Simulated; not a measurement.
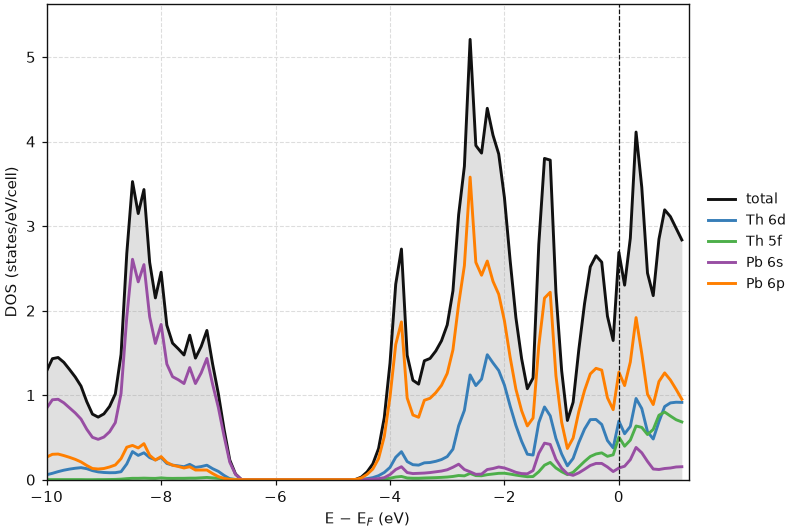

Density of states. Energies are counted from the Fermi level. The partial curves are projected on Löwdin-orthogonalised atomic shells.

System: ThPb₃, space group Pm-3m (No. 221), 4 atoms in the cell, AuCu3 type.

```
Th Pb
1.0
     4.85500    0.00000    0.00000
     0.00000    4.85500    0.00000
     0.00000    0.00000    4.85500
Th Pb
1 3
Cartesian
  0.0000 0.0000 0.0000
  0.0000 2.4275 2.4275
  2.4275 2.4275 0.0000
  2.4275 0.0000 2.4275
```

Method: DFT PBE+U by linear response, scalar-relativistic, plane waves, PAW, no spin polarisation, 6×6×6 k mesh.

### What is the density of states at the Fermi level?

It is a metal. The density of states at the Fermi level isn't well fixed here: it changes fast, and within 0.3 eV it runs from 1.6 to 4.1 per eV and cell.

### What carries the states at the Fermi level?

By projected weight, the states within 0.3 eV of the Fermi level are Pb 6p (50 %), Th 6d (25 %) and Th 5f (15 %).

Spin-orbit coupling is left out, which matters for Th and Pb.

The run behind this (4 atoms in its input) took 1.9 min of wall time on 4 threads of Intel Xeon Platinum 8488C (Sapphire Rapids), with a peak memory of 0.84 GiB. The host was shared, so the time is rough. The program was a development build.
